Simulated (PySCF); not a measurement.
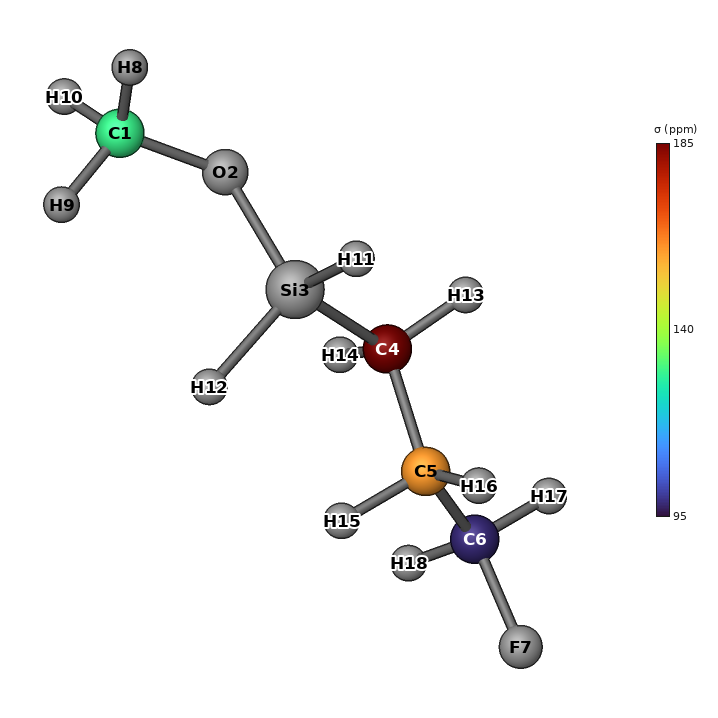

Atoms are coloured by their isotropic NMR shieldings (C only, the others grey). Geometry: a frame of a GFN2-xTB molecular-dynamics simulation, not a minimum. Properties computed with GIAO PBE0/pcSseg-1 NMR shielding, non-relativistic, gas phase (PySCF 2.14.0).

Give the isotropic NMR shieldings of the C atoms atom by atom.

| atom | σ (ppm) |
| --- | --- |
| C1 | 130.1 |
| C4 | 184.9 |
| C5 | 159.3 |
| C6 | 98.3 |

The PBE0/pcSseg-1 NMR shielding run behind this (18 atoms in its input) took 68 s (wall time) on one thread (processor not recorded).
